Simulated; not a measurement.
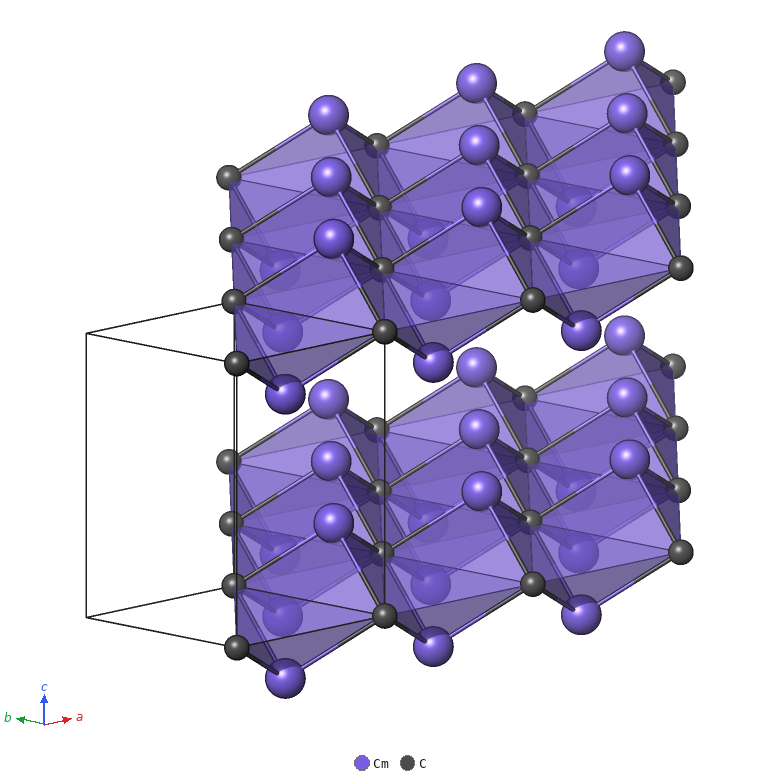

Polyhedra are drawn about Cm (bonds: C–Cm below 2.8 Å); other atoms are plain spheres.

System Cm2C (space group P-3m1, No. 164); source of the atomic positions: coordinates from a relaxation at fixed volume with DFT PBE, scalar-relativistic, plane waves, PAW; the starting structure was generated, so it need not be a known form of this composition.

### What figure surrounds each Cm atom, and what does it share with the other drawn polyhedra?

Cm: CmC3 trigonal pyramid, sharing corners with nine neighbours and edges with three neighbours.

### What is the connectivity of the polyhedra: isolated, groups, chains, layers or framework?

They form layers of corner- and edge-sharing trigonal pyramids parallel to (001).

### How far apart are the centres of linked polyhedra?

Centre to centre across a shared corner: 3.61 to 5.00 Å; across a shared edge: 3.47 Å.

The PBE fixed-volume relaxation behind this (3 atoms in its input) took 61 s on 2 threads (processor not recorded). The program was a development build.
